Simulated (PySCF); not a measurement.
## Electronic structure of C$_{8}$H$_{12}$ (SMILES C#CC1CCCCC1) in real space

Input

```
{"job": {"xc": "wB97X-D", "basis": "pcSseg-1", "solvent": "chloroform", "kind": "nmr", "pop": true}, "charge": 0, "multiplicity": 1}
C      3.490676     0.328486    -0.414051
C      2.350894     0.285329    -0.051980
C      0.959196     0.222217     0.354402
C      0.115601     1.197097    -0.477012
C     -1.349955     1.122616    -0.060168
C     -1.879773    -0.299675    -0.217939
C     -1.044993    -1.272156     0.610302
C      0.421723    -1.205852     0.196150
H      4.493388     0.370253    -0.719344
H      0.894420     0.510106     1.411774
H      0.210949     0.938629    -1.534462
H      0.493992     2.213503    -0.345945
H     -1.941046     1.811012    -0.668152
H     -1.447408     1.431799     0.983787
H     -2.925081    -0.344978     0.095321
H     -1.832889    -0.588368    -1.270819
H     -1.418778    -2.290079     0.479761
H     -1.135956    -1.016755     1.669284
H      1.016636    -1.891291     0.804192
H      0.523257    -1.511214    -0.848136
```

Run with:

```sh
OMP_NUM_THREADS=1 python ens_run.py task.json out
```

Geometry: GFN2-xTB.

Theory: PySCF, wB97X-D/pcSseg-1, SCF density, in a chloroform solvent model, non-relativistic.

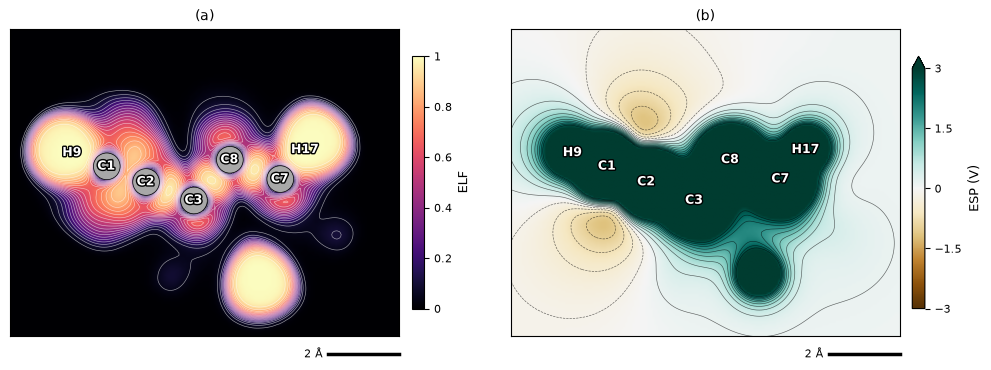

Figure 1. (a) electron localisation function; (b) electrostatic potential on the plane of atoms C3, C8 and C7. Grey discs cover the atomic cores in the ELF map.

Q: Describe what can be read from this map.

A:
- The section cuts through C and H sites.
- C–C (1.20 Å): the ELF peaks at about 0.85 between the atoms: a multiple bond.
- C–H (1.05 Å): the ELF climbs to about 1 towards the hydrogen, as it does in any bond to H; a covalent bond by its length.
- In this plane, outside the dense part of the molecule, the potential is most negative (−1.2 V) near C1.

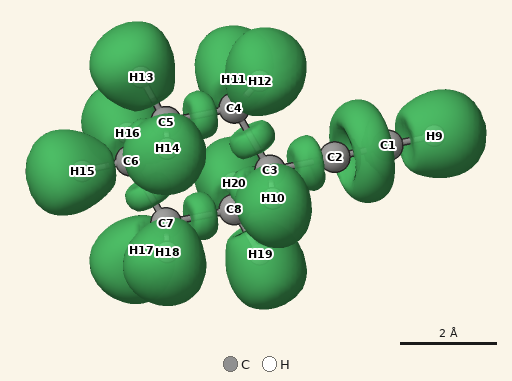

Figure 2. Isosurface of the ELF at 0.75 (green), seen at a tilt. Core shells and regions of very low density are left out.

Q: Identify the bonds, lone pairs and shells in this picture.

A: At this value the surface marks out eight regions between bonded C–C atoms (shared pairs) and twelve regions around hydrogen nuclei.

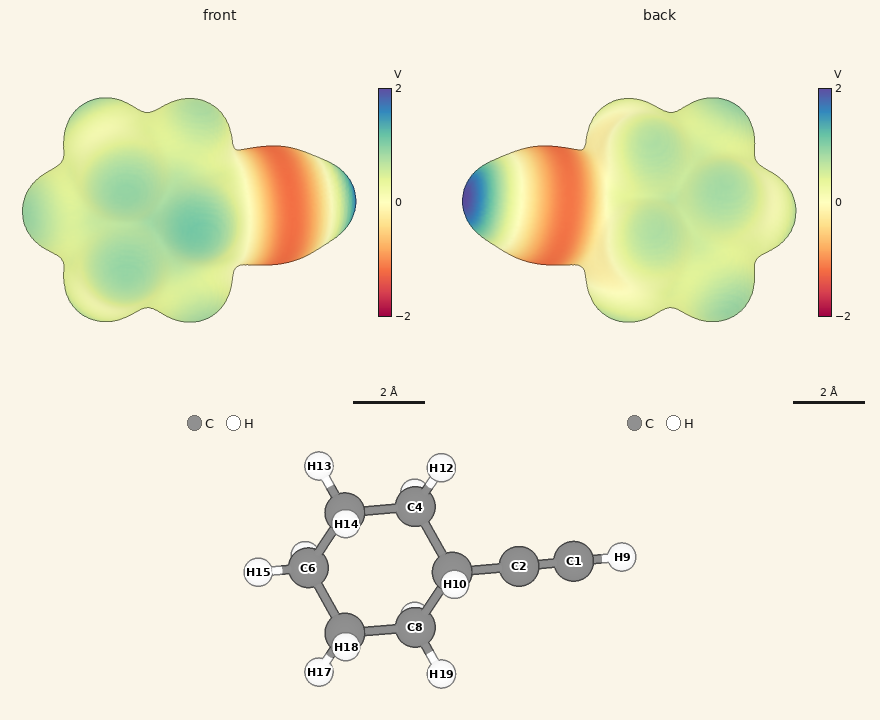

Figure 3. The electrostatic potential painted on the density surface at 0.004 e/bohr³, seen from the front and from behind; red is negative and blue positive. The bare structure is drawn below in the same view.

Q: Describe the electrostatic potential map.

A: The most negative region (about −1.2 V) lies over C1 and C2, the most positive (about +1.9 V) over H9.

Run time: the wB97X-D/pcSseg-1 NMR shielding run behind this (20 atoms in its input) took 45 s on one thread of Arm Neoverse V2, with a peak memory of 1.1 GiB. The host was shared with other jobs, which can slow a run.
